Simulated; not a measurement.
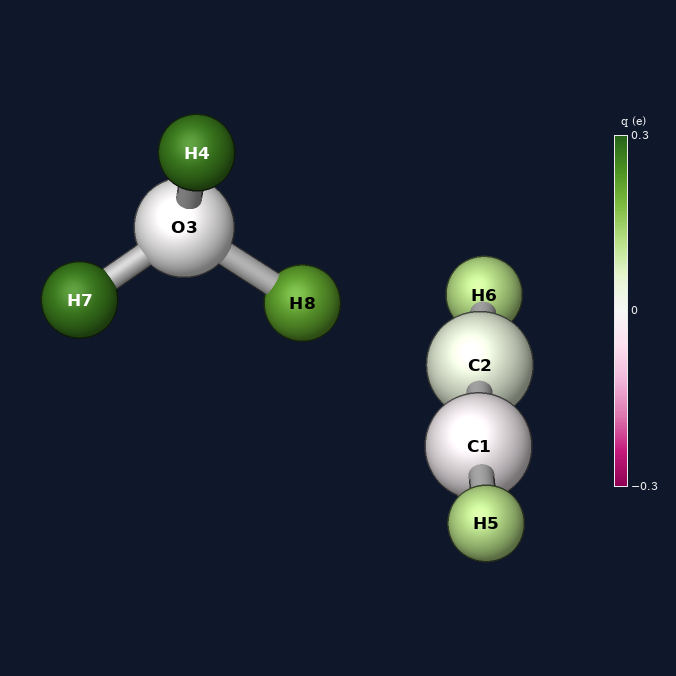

Atoms are coloured by their Mulliken charges. The species has charge +1 and is a spin singlet. The geometry was computed by an optimisation with PBE-D4/def2-SVP. No frequency run is at hand to confirm it as a minimum. Properties computed with RKS PBE-D4/def2-SVP.

Give the Mulliken charges atom by atom.

| atom | value (e) |
| --- | --- |
| C1 | −0.01 |
| C2 | 0.04 |
| O3 | 0.00 |
| H4 | 0.27 |
| H5 | 0.12 |
| H6 | 0.12 |
| H7 | 0.27 |
| H8 | 0.22 |

Mulliken values depend strongly on the basis set and can even reverse the polarity of a bond.

Timing: a run of the calculation behind this (8 atoms in its input) took 19 s on 2 threads of Intel Xeon Platinum 8259CL. The host was shared with other jobs. The program was a development build.
